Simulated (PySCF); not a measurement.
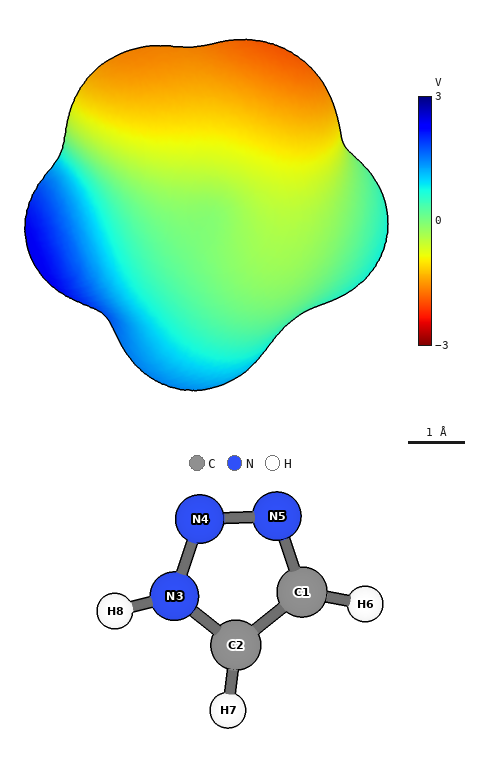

C2H3N3. The molecular electrostatic potential painted on the density surface at 0.001 e/bohr³, seen at a tilt; the colour scale runs from red (negative) to blue (positive). The bare structure is drawn below in the same view.

Geometry: PBE0-D3(BJ)/def2-SVP.

Level of theory: PBE0/pcSseg-1, SCF density, gas phase, non-relativistic in PySCF.

```xyz
8

C    -0.8877    0.3151    0.5234
C     0.1875    0.6998   -0.2461
N     0.8351   -0.4647   -0.4701
N     0.2190   -1.4916    0.1085
N    -0.8226   -1.0273    0.7102
H    -1.6898    0.9169    0.9441
H     0.5291    1.6565   -0.6308
H     1.6839   -0.6266   -0.9990
```

**Which sites attract a positive test charge, and which a negative one?**

A positive charge is drawn to the negative regions and a negative charge to the positive ones. The most negative region (about −1.9 V) lies over N5, the most positive (about +2.3 V) over H8. N5 is a likely acceptor of a hydrogen bond.

**How polar is the molecule by this calculation?**

Its dipole moment is 4.51 D.

Run time: the PBE0/pcSseg-1 NMR shielding run behind this (8 atoms in its input) took 7.2 s (wall time) on one thread of Arm Neoverse V1, with a peak memory of 0.48 GiB. The host was shared with other jobs, which can slow a run.
